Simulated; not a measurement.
**Ge3Se2: a trial structure relaxed**

Aim: relax Ge3Se2 from this start, anti-tetradymite type (R-3m, No. 166), and see where it ends.

Computed with an electronic-structure code (DFT PBE, scalar-relativistic, plane waves, PAW, unless a step's input says otherwise).

### 1 The starting structure

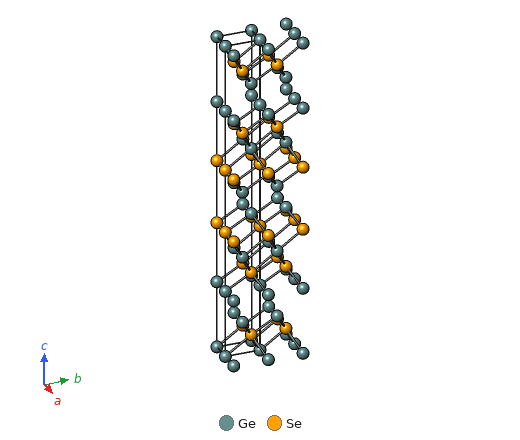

Start, viewed slightly off an axis; germanium teal, selenium orange. 2×2×1 cells are drawn. Atoms on the faces are drawn again on the opposite ones. The cell drawn here is the conventional one.

As a file:

```xyz
5
Lattice="1.8816 1.0864 8.7223 -1.8816 1.0864 8.7223 0.0000 -2.1727 8.7223" Properties=species:S:1:pos:R:3 pbc="T T T"
Ge    0.0000    0.0000    0.0000
Ge    0.0000    0.0000    5.4819
Ge    0.0000    0.0000   20.6848
Se    0.0000    0.0000   10.4667
Se    0.0000    0.0000   15.7001
```

### 2 Probe: one point at the start

Input file input.yaml:

```yaml
crystal:
  lattice:
    - [1.8816188749, 1.0863531639, 8.722257947]
    - [-1.8816188749, 1.0863531639, 8.722257947]
    - [0.0, -2.1727063279, 8.722257947]
  atoms:
    - { symbol: Ge, position: [0.0, 0.0, 0.0] }
    - { symbol: Ge, position: [0.2095, 0.2095, 0.2095] }
    - { symbol: Ge, position: [0.7905, 0.7905, 0.7905] }
    - { symbol: Se, position: [0.4, 0.4, 0.4] }
    - { symbol: Se, position: [0.6, 0.6, 0.6] }
basis:
  ecutwfc: 420
kpoints:
  mp_grid: { grid: [6, 6, 6] }
hamiltonian:
  xc: pbe
scf:
  occupations: { method: gaussian, width: 0.1 }
  lower_state_search: "off"
output:
  forces: true
  stress: true
  eigenvalues: true
```

On the command line:

```sh
dft run input.yaml --threads 1 --pin off --max-ram 2560MiB --backend cpu --events-out ev --progress --plain --runs-dir out
```

The program printed, cut to the lines that bear on the results:

```text
[...]
SCF converged after 7 iterations
Free energy (F): -23822.681335 eV
[...]
E sigma→0 (E₀):  -23822.677807 eV
Entropy (-TS):   -0.007054 eV (-1.411 meV/atom)
Fermi energy:    10.392802 eV
[...]
--- Forces (eV/Å), atoms counted from 1 ---
  atom   1  Ge    -0.00000000     0.00000000     0.00000000
  atom   2  Ge    -0.00000000     0.00000000    -1.35186205
  atom   3  Ge    -0.00000000    -0.00000000     1.35186205
  atom   4  Se     0.00000000     0.00000000    -0.48703441
  atom   5  Se     0.00000000    -0.00000000     0.48703441
[...]
--- Stress (GPa, compression-positive) ---
        3.153136       0.000000       0.000000
       -0.000000       3.153136      -0.000000
        0.000000      -0.000000       5.915051
  P = ⅓ Tr σ = 4.0738 GPa (40.738 kbar)
--- Band table (eV; the first three rows and the last of 32) ---
[...]
```

Wall time 7.8 s (1 thread of Arm Neoverse V1, shared host); peak memory 0.42 GiB.

The probe gives pressure 4.1 GPa, largest force 1.35 eV/Å, gap on this mesh none (metal). With stress or forces this large, a rough relaxation on a coarse mesh goes ahead of the careful one.

(Part 1 of 4 ends here.)
